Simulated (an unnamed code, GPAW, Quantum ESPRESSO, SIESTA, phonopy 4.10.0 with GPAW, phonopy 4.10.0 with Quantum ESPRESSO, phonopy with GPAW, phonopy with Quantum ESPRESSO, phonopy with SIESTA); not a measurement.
# WSeS (P3m1): modes at Γ in several programs

Is this structure of WSeS (P3m1) stable at the zone centre, and do the programs agree?

Main program and level: Quantum ESPRESSO 7.5; DFT LDA, scalar-relativistic, plane waves, JTH PAW pseudopotentials (first level).

## Step 1: The structure

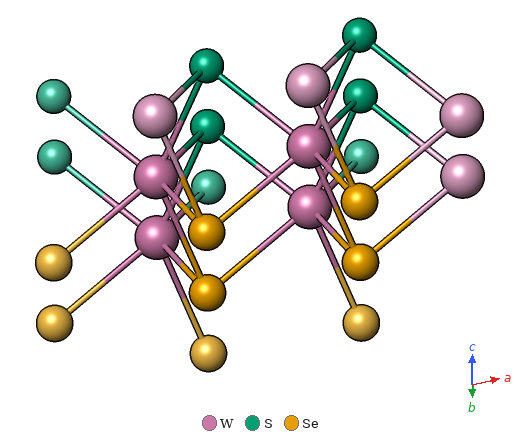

Start, viewed from a free direction; tungsten pink, sulfur teal, selenium orange. 2×2×1 cells are drawn. Some periodic images of atoms are drawn too.

The cell holds 3 atoms: 1 W, 1 S and 1 Se. Its edges and angles: a = 3.300 Å, b = 3.300 Å, c = 20.000 Å, α = 90.0°, β = 90.0°, γ = 120.0°. Vacuum lies along c.

Structure file:

```cif
data_structure
_symmetry_space_group_name_H-M 'P 1'
_symmetry_Int_Tables_number 1
_cell_length_a 3.3000
_cell_length_b 3.3000
_cell_length_c 20.0000
_cell_angle_alpha 90.000
_cell_angle_beta 90.000
_cell_angle_gamma 120.000
_cell_volume 188.62
loop_
_atom_site_label
_atom_site_type_symbol
_atom_site_fract_x
_atom_site_fract_y
_atom_site_fract_z
_atom_site_occupancy
W1 W 0.33333 0.66667 0.50000 1
S2 S 0.66667 0.33333 0.58000 1
Se3 Se 0.66667 0.33333 0.41500 1
```

## Step 2: A probe with smearing

A cheap run with smearing and empty bands tells whether the crystal has a gap, which sets the smearing width and the k meshes later on.

This step: DFT LDA, scalar-relativistic, plane waves, PAW; PAW set soft_1 (unnamed code).

The input, input.yaml:

```yaml
crystal:
  lattice:
    - [3.3, 0.0, 0.0]
    - [-1.65, 2.85788, 0.0]
    - [0.0, 0.0, 20.0]
  atoms:
    - { symbol: W, position: [0.333333, 0.666667, 0.5] }
    - { symbol: S, position: [0.666667, 0.333333, 0.58] }
    - { symbol: Se, position: [0.666667, 0.333333, 0.415] }
kpoints:
  mp_grid: { grid: [6, 6, 1] }
hamiltonian:
  xc: lda
  pseudopotentials: { kind: paw, paw: { folder: soft_1 }, xc_functional: pbe }
scf:
  occupations: { method: gaussian, width: 0.1 }
output:
  forces: true
  stress: true
  eigenvalues: true
```

Launch:

```sh
dft run input.yaml --threads 4 --pin off --max-ram 9216MiB --backend cpu --events-out ev --progress --plain --runs-dir out
```

Numbers of over 12 decimals in the logs are rounded to 6 here.

Output:

```text
Warning: the atoms were moved onto the symmetric positions of the space group found under crystal.symmetry.tolerance 1.0e-5 (fractional; no operation is sought that the atoms, as they stand in a round, miss by more than twice it, and no atom is moved by as much as it), and the run uses the moved positions. Before a round's move an operation carried an atom to 4.40e-6 Å from where it should land, the largest such dist [...]
Engine: dft, aarch64-unknown-linux-gnu
Pseudopotentials: kind: paw
Pseudopotential: W, paw, valence charge 14, recommended cutoff 420 eV (normal), soft_1/W.paw
Pseudopotential: S, paw, valence charge 6, recommended cutoff 420 eV (normal), soft_1/S.paw
Pseudopotential: Se, paw, valence charge 16, recommended cutoff 420 eV (normal), soft_1/Se.paw
Functional definition: SPW92
  exchange = slater_x
  correlation = pw_c
Crystal: 3 atoms, lattice volume = 188.620 Å³
Basis set: ecut = 420 eV, 3751 PW (Γ)
[...]
E_core_change = 2.653807  (= ΣΔE_core)
  E_smearing   = -0.000000  (= −TS)
  E_closure    = -0.000000  (closes the sum)
  Σ components = -16385.397431   (vs F -16385.397431, Δ=0.00e0)
--- Forces (eV/Å), atoms counted from 1 ---
  atom   1  W      0.00000000    -0.00000000     0.93343924
  atom   2  S     -0.00000000     0.00000000    -1.81507155
  atom   3  Se     0.00000000     0.00000000     0.88123499
  max |Σ_I F_I| component: 3.97e-4 eV/Å
--- Stress (GPa, compression-positive) ---
       -3.960057       0.000000       0.000000
        0.000000      -3.960057       0.000000
        0.000000       0.000000      -3.742135
  P = ⅓ Tr σ = -3.8874 GPa (-38.874 kbar)
--- Band table (eV; the first three rows and the last of 7) ---
  k-point 0: bands = [... 14 lower, -2.5802, -1.8094, -1.8094, -0.6438, 2.1201, 2.1201, 2.4994, 2.4994]
  k-point 1: bands = [... 14 lower, -2.7165, -2.2593, -1.8441, -0.9080, 1.5826, 1.9715, 1.9988, 2.8492]
  k-point 2: bands = [... 14 lower, -3.2253, -2.3765, -1.8333, -1.6002, 1.6930, 1.7442, 2.6981, 3.5401]
  k-point 6: bands = [... 14 lower, -4.1504, -3.6192, -2.7683, -0.5019, 1.0752, 2.4189, 2.9807, 4.2662]
[key lines of the parts left out:]
SCF converged after 11 iterations
Free energy (F): -16385.397431 eV
Fermi energy:    0.286617 eV
```

The job ended after 1.2 s (4 threads of Arm Neoverse V1, shared host; peak memory 0.41 GiB; 3.8 s of CPU time).

Worked out from the results:

```yaml
gap_on_the_k_mesh: 1.577 eV
area_per_atom: 3.144 Å²
```

A gap of 1.6 eV opens on this mesh, so the crystal is taken as an insulator.

## Step 3: The level's own cell, Quantum ESPRESSO LDA

A level has its own equilibrium cell, which is sought here; levels that aren't relaxed below take the first one's cell. Plane waves with JTH PAW potentials: the basis doesn't move with the atoms and converges with the cutoff.

This step: DFT LDA, scalar-relativistic, plane waves, JTH PAW pseudopotentials (Quantum ESPRESSO 7.5).

The input, relax.py:

```python
import os
import numpy as np
from ase.io import read, write
from ase.calculators.espresso import Espresso, EspressoProfile
from ase.constraints import FixSymmetry
from ase.optimize import BFGS
from ase.filters import FrechetCellFilter

def calculator(label):
    return Espresso(profile=EspressoProfile(command='mpirun -n 4 pw.x -nk 4', pseudo_dir=os.path.abspath('pseudo')), directory=label,
                    pseudopotentials={'W': 'W.upf', 'S': 'S.upf', 'Se': 'Se.upf'}, kpts=(9, 9, 1),
                    input_data=dict(ecutwfc=54.0, ecutrho=270.0, occupations='smearing', smearing='gaussian', degauss=0.002, conv_thr=1e-10,
                                    mixing_beta=0.7, electron_maxstep=200, tprnfor=True, tstress=True, disk_io='none'))

atoms = read('POSCAR')
atoms.set_constraint(FixSymmetry(atoms, symprec=1e-3))
atoms.calc = calculator('relax')
opt = BFGS(FrechetCellFilter(atoms, mask=[1, 1, 0, 0, 0, 1]), trajectory='relax.traj')
if not opt.run(fmax=0.002, steps=80):
    raise RuntimeError('relaxation not converged')
print('cell', atoms.cell.cellpar().round(4), 'volume per atom', round(atoms.get_volume() / len(atoms), 4))
```

The input, POSCAR:

```
W  S  Se
 1.0000000000000000
     3.2999999999999998    0.0000000000000000    0.0000000000000000
    -1.6499999999999999    2.8578800000000002    0.0000000000000000
     0.0000000000000000    0.0000000000000000   20.0000000000000000
 W   S   Se 
   1   1   1
Direct
  0.3333330000000000  0.6666670000000000  0.5000000000000000
  0.6666669999999999  0.3333330000000000  0.5800000000000000
  0.6666669999999999  0.3333330000000000  0.4150000000000000
```

Launch:

```sh
python relax.py
```

Output:

```text
[banners, grids, parts of the stress and lines that vanish by symmetry left out]
[clock times left out]
Step          Energy          fmax
BFGS:    0   -13447.277212        1.822232
BFGS:    1   -13447.395956        1.190173
BFGS:    2   -13447.500395        0.651227
BFGS:    3   -13447.508370        0.254539
[...]
BFGS:    8   -13447.518097        0.005918
BFGS:    9   -13447.518107        0.000323
cell [  3.1864   3.1864  20.      90.      90.     120.    ] volume per atom 58.6208
```

Step by step:

```csv
step,energy less that of the first step (eV),largest force (eV/Å),volume (Å³)
1,0.0000,1.8222,188.62
2,-0.1187,1.1455,185.86
3,-0.2232,0.6512,178.80
4,-0.2312,0.2545,179.12
5,-0.2350,0.1742,178.42
6,-0.2383,0.2202,177.18
7,-0.2402,0.1766,176.18
8,-0.2408,0.0537,175.78
9,-0.2409,0.0059,175.83
10,-0.2409,0.0002,175.86
```

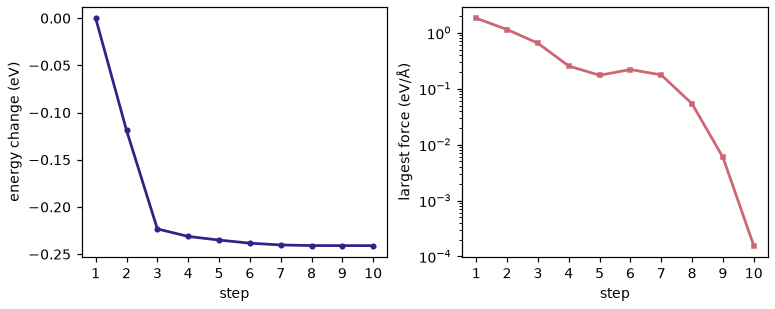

Energy and largest force along the relaxation.

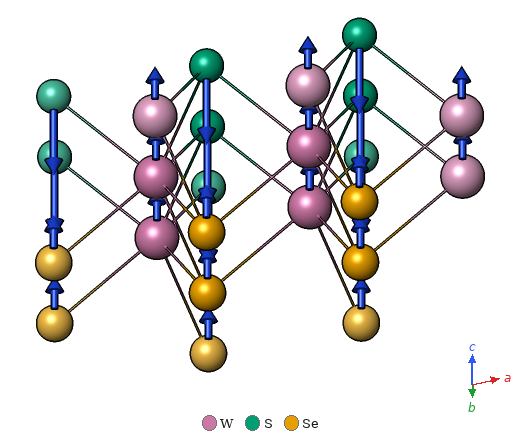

Displacements in the relaxation, exaggerated, measured against the changing cell; the longest in the cell stands for 0.05 Å. 2×2×1 cells are drawn. Some periodic images of atoms are drawn too.

```csv
cell as run,before,after,change
a (Å),3.300,3.186,-3.4 %
b (Å),3.300,3.186,-3.4 %
```

The atoms that moved most (Å, along periodic axes as changes of fractional coordinates times the final cell, across vacuum about the mean position):

```csv
atom,dx,dy,dz,length
S2,0.000,0.000,-0.049,0.049
Se3,0.000,0.000,0.025,0.025
W1,0.000,0.000,0.025,0.025
```

The relaxed structure:

```
W S Se
1.0
     3.18644    0.00000    0.00000
    -1.59322    2.75954    0.00000
     0.00000    0.00000   20.00000
W S Se
1 1 1
Direct
  0.33333 0.66667 0.50123
  0.66667 0.33333 0.57753
  0.66667 0.33333 0.41624
```

Worked out from the results:

| Property | Result |
| --- | --- |
| area per atom | 2.931 Å² |

The cutoff is raised for this step, since the stress converges more slowly than the forces and a low one would shrink the cell.

## Step 4: Displaced cells, Quantum ESPRESSO LDA (own cell)

At the zone centre all cells move alike, so single atoms of the unit cell are moved, by 0.03 Å along the few directions that symmetry leaves unlike.

The input, forces.py:

```python
import os
import numpy as np
from ase.io import read, write
from ase.calculators.espresso import Espresso, EspressoProfile
from glob import glob

def calculator(label):
    return Espresso(profile=EspressoProfile(command='mpirun -n 4 pw.x -nk 4', pseudo_dir=os.path.abspath('pseudo')), directory=label,
                    pseudopotentials={'W': 'W.upf', 'S': 'S.upf', 'Se': 'Se.upf'}, kpts=(9, 9, 1),
                    input_data=dict(ecutwfc=40.0, ecutrho=200.0, occupations='smearing', smearing='gaussian', degauss=0.002, conv_thr=1e-10,
                                    mixing_beta=0.7, electron_maxstep=200, tprnfor=True, tstress=False, disk_io='none'))

forces = []
for name in sorted(glob('POSCAR-*')):
    atoms = read(name, format='vasp')
    atoms.calc = calculator(name.replace('POSCAR', 'disp'))
    forces.append(atoms.get_forces())
    print(name, 'energy', round(atoms.get_potential_energy(), 6), 'eV  largest force', round(float(abs(forces[-1]).max()), 5), 'eV/A', flush=True)
np.save('forces.npy', np.array(forces))
```

The input, POSCAR:

```
W  S  Se
 1.0000000000000000
     3.1864422041045137    0.0000000000000000    0.0000000000000000
    -1.5932211020522571    2.7595398964453888    0.0000000000000000
     0.0000000000000000    0.0000000000000000   20.0000000000000000
 W   S   Se 
   1   1   1
Direct
  0.3333333333333334  0.6666666666666666  0.5012277000000002
  0.6666666666666666  0.3333333333333334  0.5775307000000000
  0.6666666666666666  0.3333333333333334  0.4162416000000000
```

The input, displace.py:

```python
import phonopy
from phonopy.interface.calculator import read_crystal_structure, write_supercells_with_displacements

cell, info = read_crystal_structure('POSCAR', interface_mode='vasp')
ph = phonopy.Phonopy(cell, supercell_matrix=[1, 1, 1], primitive_matrix='P')
ph.generate_displacements(distance=0.03, is_diagonal=False)
write_supercells_with_displacements('vasp', ph.supercell, ph.supercells_with_displacements)
ph.save('phonopy_disp.yaml')
print(len(ph.supercells_with_displacements), 'displaced supercells of', len(ph.supercell), 'atoms')
```

Launch:

```sh
python displace.py
python forces.py
```

Output:

```text
[banners, grids, parts of the stress and lines that vanish by symmetry left out]
POSCAR-001 energy -13447.485683 eV  largest force 0.63159 eV/A
POSCAR-002 energy -13447.48063 eV  largest force 0.95846 eV/A
[...]
POSCAR-008 energy -13447.487191 eV  largest force 0.53772 eV/A
POSCAR-009 energy -13447.487577 eV  largest force 0.49875 eV/A
```

The largest force components lie between 0.30 and 0.96 eV/Å. The forces are taken at 40 Ry, well under the cutoff of the relaxation, so they carry a larger basis error.

## Step 5: From forces to phonons, Quantum ESPRESSO LDA (own cell)

Forces over shifts give the constants, symmetry fills in the rest, and the drift of the forces is removed so that the acoustic modes vanish at Γ.

The input, phonons.py:

```python
import numpy as np
import phonopy

ph = phonopy.load('phonopy_disp.yaml', produce_fc=False, is_nac=False)
f = np.load('forces.npy')
ph.forces = f - f.mean(axis=1, keepdims=True)
ph.produce_force_constants()
ph.symmetrize_force_constants()
ph.run_qpoints([[0, 0, 0]])
print('THz', np.round(ph.qpoints.frequencies[0], 3))
ph.set_irreps([0, 0, 0], degeneracy_tolerance=0.05)
ph.show_irreps()
```

Launch:

```sh
python phonons.py
```

Output:

```text
THz [-0.     0.     0.     6.163  6.163  8.53  10.086 10.086 12.721]

-------------------------------
  Irreducible representations
-------------------------------
q-point: [0. 0. 0.]
Point group: 3m
Point group at q-point: 3m

Original rotation matrices:

     1         2         3         4         5         6
 --------  --------  --------  --------  --------  --------
  1  0  0   0 -1  0  -1  1  0   0 -1  0  -1  1  0   1  0  0
  0  1  0   1 -1  0  -1  0  0  -1  0  0   0  1  0   1 -1  0
  0  0  1   0  0  1   0  0  1   0  0  1   0  0  1   0  0  1

Transformation matrix:

 1.000  0.000  0.000
 0.000  1.000  0.000
 0.000  0.000  1.000

Rotation matrices after transformation matrix:

     E        C3        C3        sgv       sgv       sgv
 --------  --------  --------  --------  --------  --------
  1  0  0   0 -1  0  -1  1  0   0 -1  0  -1  1  0   1  0  0
  0  1  0   1 -1  0  -1  0  0  -1  0  0   0  1  0   1 -1  0
  0  0  1   0  0  1   0  0  1   0  0  1   0  0  1   0  0  1

Character table:

  1 (  -0.000): Not found. Try adjusting tolerance value in IRREPS.
    ( 3,   0.0) ( 0,   0.0) ( 0,   0.0) ( 1,   0.0) ( 1,   0.0) ( 1,   0.0)

  4 (   6.163): E
    ( 2,   0.0) ( 1, 180.0) ( 1, 180.0) ( 0,   0.0) ( 0,   0.0) ( 0,   0.0)

  6 (   8.530): A1
    ( 1,   0.0) ( 1,   0.0) ( 1,   0.0) ( 1,   0.0) ( 1,   0.0) ( 1,   0.0)

  7 (  10.086): E
    ( 2,   0.0) ( 1, 180.0) ( 1, 180.0) ( 0,   0.0) ( 0,   0.0) ( 0,   0.0)

  9 (  12.721): A1
    ( 1,   0.0) ( 1,   0.0) ( 1,   0.0) ( 1,   0.0) ( 1,   0.0) ( 1,   0.0)
```

Numbers from this step:

| Property | Result |
| --- | --- |
| highest optical zone-centre mode (no LO-TO term) | 424.3 cm⁻¹ |
| lowest optical zone-centre mode | 205.6 cm⁻¹ |

No LO-TO term; unit eigenvectors of the mass-weighted matrix. Modes at Γ, with each element's share of the kinetic energy:

| mode | frequency (cm⁻¹) | W % | S % | Se % |
| --- | --- | --- | --- | --- |
| 1 | 0.0 | 62 | 11 | 27 |
| 2 | 0.0 | 62 | 11 | 27 |
| 3 | 0.0 | 62 | 11 | 27 |
| 4 | 205.6 | 16 | 13 | 71 |
| 5 | 205.6 | 16 | 13 | 71 |
| 6 | 284.5 | 21 | 6 | 73 |
| 7 | 336.4 | 21 | 76 | 2 |
| 8 | 336.4 | 21 | 76 | 2 |
| 9 | 424.3 | 17 | 83 | 0 |

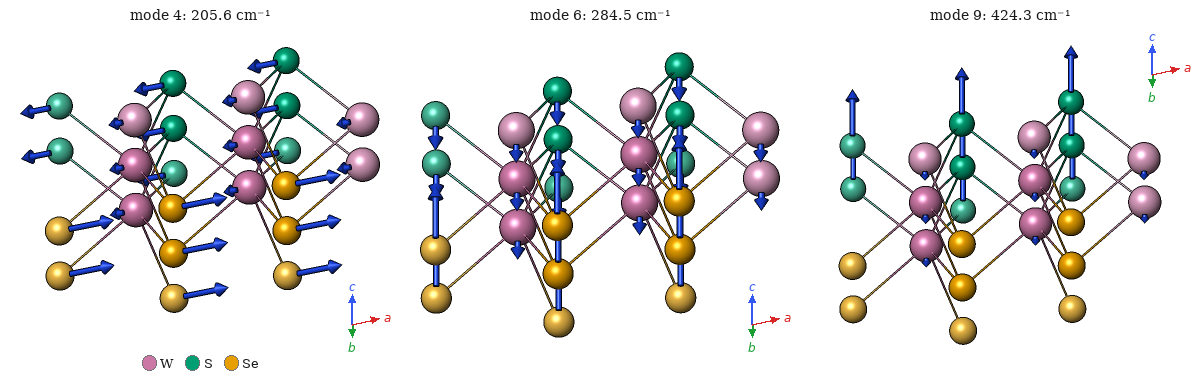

Displacement patterns of modes 4, 6 and 9 at Γ; arrows are exaggerated. 2×2×1 cells are drawn. Some periodic images of atoms are drawn too.

The lowest optical mode at Γ lies at 206 cm⁻¹.

## Step 6: Atoms to rest in the given cell, GPAW LDA

The cell is kept, and the atoms are brought to rest at this level, so that the force constants belong to its own geometry. Plane waves don't move with the atoms and converge with the cutoff; the PAW setups add fixed atomic parts.

This step: DFT LDA, scalar-relativistic, plane waves, GPAW PAW setups (GPAW 26.7.0).

The input, relax.py:

```python
import os
import numpy as np
from ase.io import read, write
from gpaw import GPAW, PW, FermiDirac
from ase.constraints import FixSymmetry
from ase.optimize import BFGS

def calculator(label):
    return GPAW(mode=PW(500), xc='LDA', kpts={'size': (9, 9, 1), 'gamma': True}, occupations=FermiDirac(0.01),
                convergence={'forces': 1e-4, 'density': 1e-7}, maxiter=200, txt=label + '.txt')

atoms = read('POSCAR')
atoms.set_constraint(FixSymmetry(atoms, symprec=1e-3))
atoms.calc = calculator('relax')
opt = BFGS(atoms, trajectory='relax.traj')
if not opt.run(fmax=0.002, steps=80):
    raise RuntimeError('relaxation not converged')
print('cell', atoms.cell.cellpar().round(4), 'volume per atom', round(atoms.get_volume() / len(atoms), 4))
```

POSCAR is that of step 4.

Launch:

```sh
mpirun -n 4 gpaw python relax.py
```

Output:

```text
[clock times left out]
Step          Energy          fmax
BFGS:    0      -23.817191        0.058162
BFGS:    1      -23.817264        0.040869
BFGS:    2      -23.817343        0.003016
BFGS:    3      -23.817343        0.000975
cell [  3.1864   3.1864  20.      90.      90.     120.    ] volume per atom 58.6208
cell [  3.1864   3.1864  20.      90.      90.     120.    ] volume per atom 58.6208
cell [  3.1864   3.1864  20.      90.      90.     120.    ] volume per atom 58.6208
cell [  3.1864   3.1864  20.      90.      90.     120.    ] volume per atom 58.6208
```

Hardly anything moved in the relaxation; the energy changed by under 0.2 meV an atom.

The free energy falls by 0.1 meV an atom, and the optimiser's largest gradient ends at 9.7e-4 eV/Å.

## Step 7: Forces on displaced atoms, GPAW LDA

The input, forces.py:

```python
import os
import numpy as np
from ase.io import read, write
from gpaw import GPAW, PW, FermiDirac
from glob import glob
from ase.parallel import parprint, world

def calculator(label):
    return GPAW(mode=PW(500), xc='LDA', kpts={'size': (9, 9, 1), 'gamma': True}, occupations=FermiDirac(0.01),
                convergence={'forces': 1e-4, 'density': 1e-7}, maxiter=200, txt=label + '.txt')

forces = []
for name in sorted(glob('POSCAR-*')):
    atoms = read(name, format='vasp')
    atoms.calc = calculator(name.replace('POSCAR', 'disp'))
    forces.append(atoms.get_forces())
    parprint(name, 'energy', round(atoms.get_potential_energy(), 6), 'eV  largest force', round(float(abs(forces[-1]).max()), 5), 'eV/A', flush=True)
if world.rank == 0:
    np.save('forces.npy', np.array(forces))
```

The input, POSCAR:

```
W  S  Se
 1.0000000000000000
     3.1864422041045137    0.0000000000000000    0.0000000000000000
    -1.5932211020522571    2.7595398964453888    0.0000000000000000
     0.0000000000000000    0.0000000000000000   20.0000000000000000
 W   S   Se 
   1   1   1
Direct
  0.3333333333333333  0.6666666666666666  0.5012156000000000
  0.6666666666666666  0.3333333333333333  0.5773971000000000
  0.6666666666666666  0.3333333333333333  0.4163872000000001
```

displace.py is that of step 4.

Launch:

```sh
python displace.py
mpirun -n 4 gpaw python forces.py
```

Output:

```text
POSCAR-001 energy -23.807912 eV  largest force 0.62858 eV/A
POSCAR-002 energy -23.803126 eV  largest force 0.94633 eV/A
POSCAR-003 energy -23.802935 eV  largest force 0.96154 eV/A
[...]
POSCAR-008 energy -23.809358 eV  largest force 0.53858 eV/A
POSCAR-009 energy -23.809778 eV  largest force 0.49837 eV/A
```

The largest force components lie between 0.29 and 0.96 eV/Å.

## Step 8: From forces to phonons, GPAW LDA

phonons.py is that of step 5.

Launch:

```sh
python phonons.py
```

Output:

```text
THz [-0.     0.     0.     6.145  6.145  8.532 10.053 10.053 12.695]

-------------------------------
  Irreducible representations
-------------------------------
q-point: [0. 0. 0.]
Point group: 3m
Point group at q-point: 3m

Original rotation matrices:

     1         2         3         4         5         6
 --------  --------  --------  --------  --------  --------
  1  0  0   0 -1  0  -1  1  0   0 -1  0  -1  1  0   1  0  0
  0  1  0   1 -1  0  -1  0  0  -1  0  0   0  1  0   1 -1  0
  0  0  1   0  0  1   0  0  1   0  0  1   0  0  1   0  0  1

Transformation matrix:

 1.000  0.000  0.000
 0.000  1.000  0.000
 0.000  0.000  1.000

Rotation matrices after transformation matrix:

     E        C3        C3        sgv       sgv       sgv
 --------  --------  --------  --------  --------  --------
  1  0  0   0 -1  0  -1  1  0   0 -1  0  -1  1  0   1  0  0
  0  1  0   1 -1  0  -1  0  0  -1  0  0   0  1  0   1 -1  0
  0  0  1   0  0  1   0  0  1   0  0  1   0  0  1   0  0  1

Character table:

  1 (  -0.000): Not found. Try adjusting tolerance value in IRREPS.
    ( 3,   0.0) ( 0,   0.0) ( 0,   0.0) ( 1,   0.0) ( 1,   0.0) ( 1,   0.0)

  4 (   6.145): E
    ( 2,   0.0) ( 1, 180.0) ( 1, 180.0) ( 0,   0.0) ( 0,   0.0) ( 0,   0.0)

  6 (   8.532): A1
    ( 1,   0.0) ( 1,   0.0) ( 1,   0.0) ( 1,   0.0) ( 1,   0.0) ( 1,   0.0)

  7 (  10.053): E
    ( 2,   0.0) ( 1, 180.0) ( 1, 180.0) ( 0,   0.0) ( 0,   0.0) ( 0,   0.0)

  9 (  12.695): A1
    ( 1,   0.0) ( 1,   0.0) ( 1,   0.0) ( 1,   0.0) ( 1,   0.0) ( 1,   0.0)
```

Numbers from this step:

* highest optical zone-centre mode (no LO-TO term): 423.5 cm⁻¹
* lowest optical zone-centre mode: 205.0 cm⁻¹

No LO-TO term; unit eigenvectors of the mass-weighted matrix. Modes at Γ, with each element's share of the kinetic energy:

| mode | frequency (cm⁻¹) | W % | S % | Se % |
| --- | --- | --- | --- | --- |
| 1 | 0.0 | 62 | 11 | 27 |
| 2 | 0.0 | 62 | 11 | 27 |
| 3 | 0.0 | 62 | 11 | 27 |
| 4 | 205.0 | 16 | 13 | 71 |
| 5 | 205.0 | 16 | 13 | 71 |
| 6 | 284.6 | 21 | 6 | 73 |
| 7 | 335.3 | 22 | 76 | 2 |
| 8 | 335.3 | 22 | 76 | 2 |
| 9 | 423.5 | 17 | 83 | 0 |

The highest optical mode goes from 424.3 cm⁻¹ in the first level to 423.5 cm⁻¹ in the same cell.

## Step 9: The two compared: Quantum ESPRESSO LDA JTH PAW 40 (own cell) and GPAW LDA 500

Modes are matched by rank at each shared wavevector, so modes of unlike symmetry can be paired where their order differs.

Worked out from the results:

```yaml
root_mean_square_difference: 0.82 cm⁻¹
largest_difference: 1.13 cm⁻¹
```

Mode numbers are those of the first run; the acoustic modes at Γ are left out. Frequencies side by side, by row:

```csv
q (reciprocal lattice),mode,Quantum ESPRESSO LDA JTH PAW 40 (own cell) (cm⁻¹),GPAW LDA 500 (cm⁻¹)
0 0 0,4,205.6,205
0 0 0,5,205.6,205
0 0 0,6,284.5,284.6
0 0 0,7,336.4,335.3
0 0 0,8,336.4,335.3
0 0 0,9,424.3,423.5
```

The largest difference on the solved modes is 1.13 cm⁻¹, 0.27 % of the first level's highest frequency.

(Part 1 of 2 ends here.)

[Host names and launcher messages were left out of these logs when they were recorded.]

[Logs are printed without paths, hosts, clocks, repeated set-up lines and the standing remarks that a program may print on its own settings, such as how far it seeks lower states.]

[Hosts, paths, dates, database ids (printed as entryN), source tags and the programs' standing remarks are cut or masked in the printed files.]
